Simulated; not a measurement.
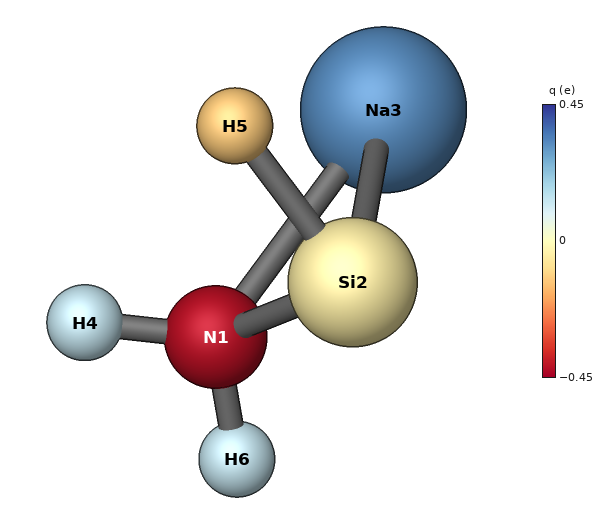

Atoms are coloured by their Mulliken charges. State: neutral, doublet. The geometry was computed by an optimisation with PBE-D4/def2-SVP. No frequency run is at hand to confirm it as a minimum. Method: UKS PBE-D4/def2-SVP.

Q: Which atom carries the highest charge (most positive or least negative)?

A: Na3 (0.32 e).

Q: And the lowest?

A: N1 (−0.41 e).

Give the Mulliken charges atom by atom.

```
atom  value (e)
  N1      −0.41
 Si2      −0.04
 Na3       0.32
  H4       0.13
  H5      −0.12
  H6       0.13
```

Mulliken values depend strongly on the basis set and can even reverse the polarity of a bond.

Timing: the run behind this (6 atoms in its input) took 21 s of wall time on 2 threads of Arm Neoverse V2. The host was shared, so the time is rough. The program was a development build.
